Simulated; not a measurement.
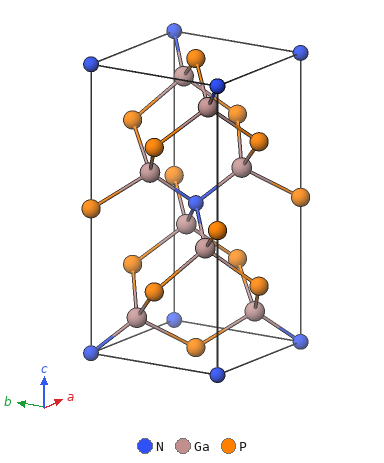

Ball-and-stick drawing of the structure, looking from a general direction. The conventional unit cell is drawn as a box.

Ga$_{4}$P$_{3}$N, space group I-42m (No. 121), a = 5.22 Å, b = 5.22 Å, c = 10.34 Å, α = 90.00°, β = 90.00°, γ = 90.00°.

Electronic-structure method: difference of finished runs, DFT, PBE with spin-orbit coupling, plane waves, PAW. Parameters: a 420 eV plane-wave basis.

**Is it conducting or gapped at this level?**

A semiconductor at this level, with a gap of 0.88 eV.

Starting structure: a structure type filled with these elements by a generator (whether the compound takes this form wasn't checked). Earlier steps of the study may have refined or changed the cell and positions. An electronic-structure calculation with the program was run on it.
